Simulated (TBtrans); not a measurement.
# What passes: BN in line between two Pt chains

The transmission of BN in line between two Pt chains, at zero bias (PBE in SIESTA and TBtrans, DZP basis). The grey steps count the channels that the perfect lead has open at each energy, the most that could pass. The atoms stand where they were built, without relaxation. Spin–orbit coupling is left out. Both spins are treated alike.

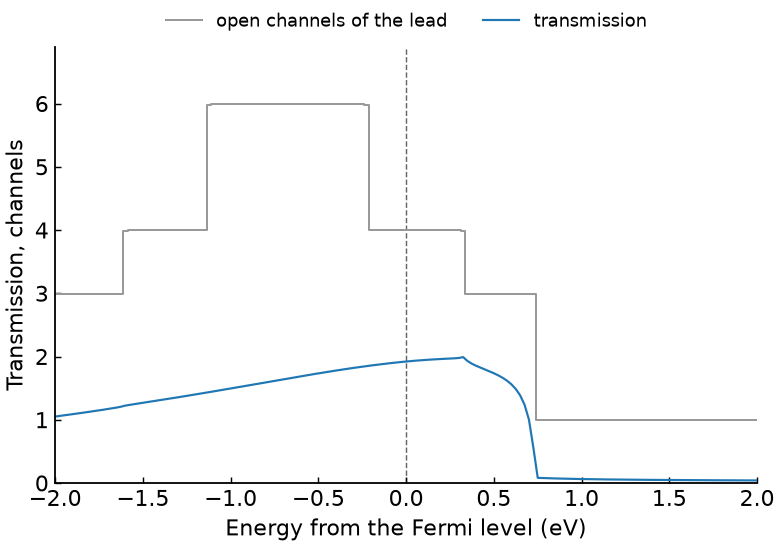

At the Fermi level the lead offers four channels for each spin, of which 1.92 get through. That makes a conductance of 1.92 G₀ (G₀ = 2e²/h). The leads are straight, evenly spaced chains, which a free chain of such atoms needn't be.

Unless a measurement is named, the values are calculated.

Cost of the run (TBtrans, transmission, PBE, BPt12N, 14 atoms, k-mesh 1×1×2, basis DZP, transverse mesh 1×1): 4.2 s of wall time on 2 MPI ranks of Arm Neoverse V2, shared host. The earlier runs whose files it reads are not counted.
